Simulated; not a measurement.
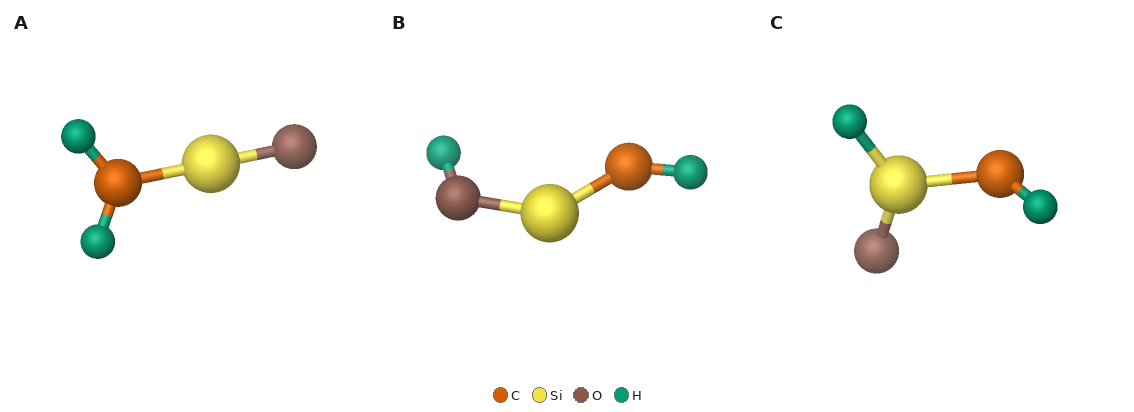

3 stationary structures of one formula. Geometries: PBE0-D4/def2-TZVP. Electronic energies: RHF-CCSD(T) (frozen core)/def2-TZVPP, without zero-point energy. No frequency run is at hand to confirm each as a minimum.

Rank them by energy, lowest first.

Answer. A is lowest; B lies 106.0 kJ/mol above it (Cs), C lies 244.2 kJ/mol above it (C1).

Timing: 3 timed runs behind this (CCSD(T)/def2-TZVPP; inputs of 5 atoms) took 8.5 to 13 s of wall time each, on 2 threads of Arm Neoverse V1. The hosts were shared, so the times are rough. The program was a development build.
